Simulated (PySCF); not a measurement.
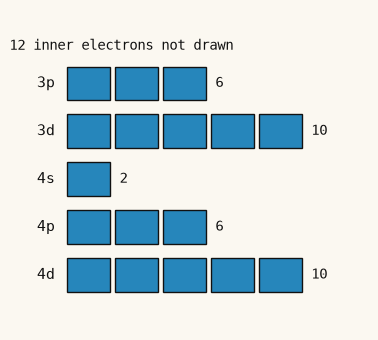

**Figure 1.** The outer shells of the nominal configuration: a box for each of the 2l + 1 orbitals, shaded by the share of the shell that is filled, with the electron count at the right.

Run report: Pd, atomic calculation

- system: Pd, configuration 1s2 2s2 2p6 3s2 3p6 3d10 4s2 4p6 4d10, multiplicity 1.
- method: unrestricted HF, def2-TZVP with ECP28, scalar-relativistic core potential (PySCF)

### The input
```python
from pyscf import gto, scf, dft, mp, cc
import basis_set_exchange as bse
txt = bse.get_basis("def2-TZVP", elements=["Pd"], fmt="nwchem", header=False)
cut = txt.index("\nECP")
mol = gto.M(atom="Pd 0 0 0", charge=0, spin=0, symmetry="D2h",
            basis=gto.basis.parse(txt[:cut]),
            ecp={"Pd": gto.basis.parse_ecp(txt[cut:])})
mf = scf.UHF(mol)
mf.irrep_nelec = {'Ag': (3, 3), 'B1g': (1, 1), 'B2g': (1, 1), 'B3g': (1, 1), 'B1u': (1, 1), 'B2u': (1, 1), 'B3u': (1, 1)}
mf.kernel()
```

The script is an equivalent of what the driver set up; the driver computed the properties (radii, ⟨L²⟩, response) afterwards. It also set what the script leaves out: max_cycle = 50, level_shift = 0.1, guess = minao. It held the occupations shell by shell, which the script's counts by irreducible representation don't always enforce.

Launched within a batch (the task file carries these settings):
```bash
OMP_NUM_THREADS=1 python <driver script> TASK.json OUT
```

### Output (extracts)
```
damping factor = 0
level_shift factor = 0.1
DIIS = <class 'pyscf.scf.diis.CDIIS'>
diis_start_cycle = 1
diis_space = 10
diis_damp = 0
SCF conv_tol = 1e-09
SCF conv_tol_grad = None
number electrons alpha = 9  beta = 9
irrep_nelec {'Ag': (3, 3), 'B1g': (1, 1), 'B2g': (1, 1), 'B3g': (1, 1), 'Au': (0, 0), 'B1u': (1, 1), 'B2u': (1, 1), 'B3u': (1, 1)}
alpha HOMO (Ag) = -1.21074793999654  LUMO (Ag) = -0.292321908718047
  HOMO = -1.21074794  LUMO = -0.292321908718  gap/eV = 24.99165
cycle= 1 E= -126.475011838265  delta_E= -9.18  |g|=  1.4  |ddm|= 2.93
alpha HOMO (Ag) = 0.044987839158844  LUMO (Ag) = 0.153370886857591
  HOMO = 0.0449878391588  LUMO = 0.153370886858  gap/eV = 2.94925
cycle= 2 E= -126.628102496937  delta_E= -0.153  |g|= 1.23  |ddm|= 1.24
alpha HOMO (Ag) = -0.326274091430245  LUMO (Ag) = 0.126422703105391
  HOMO = -0.32627409143  LUMO = 0.126422703105  gap/eV = 12.31851
cycle= 3 E= -127.029276583864  delta_E= -0.401  |g|= 0.0481  |ddm|= 0.54
alpha HOMO (B2g) = -0.326010697680952  LUMO (Ag) = 0.129120560649453
  HOMO = -0.326010697681  LUMO = 0.129120560649  gap/eV = 12.38475
cycle= 4 E= -127.03018317965  delta_E= -0.000907  |g|= 0.00461  |ddm|= 0.0361
alpha HOMO (Ag) = -0.322080371109083  LUMO (Ag) = 0.129692453424562
  HOMO = -0.322080371109  LUMO = 0.129692453425  gap/eV = 12.29336
cycle= 5 E= -127.03019385906  delta_E= -1.07e-05  |g|= 0.00121  |ddm|= 0.00537
alpha HOMO (Ag) = -0.321530417611475  LUMO (Ag) = 0.1298083300439
  HOMO = -0.321530417611  LUMO = 0.129808330044  gap/eV = 12.28155
cycle= 6 E= -127.030194177245  delta_E= -3.18e-07  |g|= 8.05e-05  |ddm|= 0.000724
alpha HOMO (Ag) = -0.321515532454613  LUMO (Ag) = 0.12981021300064
  HOMO = -0.321515532455  LUMO = 0.129810213001  gap/eV = 12.28120
cycle= 7 E= -127.030194178645  delta_E= -1.4e-09  |g|= 1.83e-06  |ddm|= 4.83e-05
alpha HOMO (B3g) = -0.321516734133952  LUMO (Ag) = 0.129810064304059
  HOMO = -0.321516734134  LUMO = 0.129810064304  gap/eV = 12.28123
cycle= 8 E= -127.030194178647  delta_E= -1.31e-12  |g|= 1.13e-07  |ddm|= 1.25e-06
converged SCF energy = -127.030194178647  <S^2> = -5.3290705e-15  2S+1 = 1
```

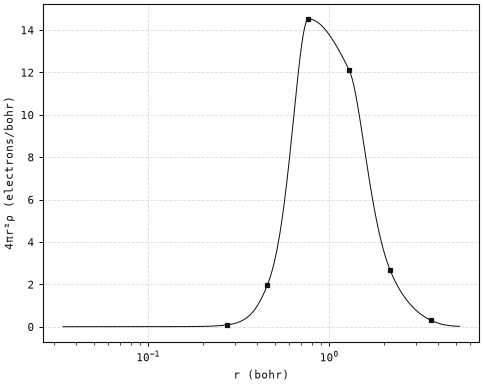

**Figure 2.** Spherically averaged radial density 4πr²ρ of the mean field (valence electrons alone, under a core potential); markers are the stored points, which are sparse, and the line is a monotone interpolation between them. The largest stored value is 14.5 electrons/bohr at r = 0.77 bohr. Root-mean-square radii of the shells: 4s 1.02, 4p 1.13, 4d 1.72 bohr.

### Results in brief

| quantity | value |
| --- | --- |
| outcome | converged |
| total energy (valence electrons, under a core potential) | −127.030194 hartree |
| SCF iterations | 8 |
| hardware | 1 thread of Arm Neoverse V2, 23 GiB of memory available, shared host |

### Remarks

Caveats: level shift left on, which raises the virtual orbital energies.

Time and hardware: the PySCF run behind this took 0.11 s of wall time on one thread of Arm Neoverse V2. The machine was shared with other jobs, which can slow a run. Work shared with other runs, such as the integrals, isn't counted.
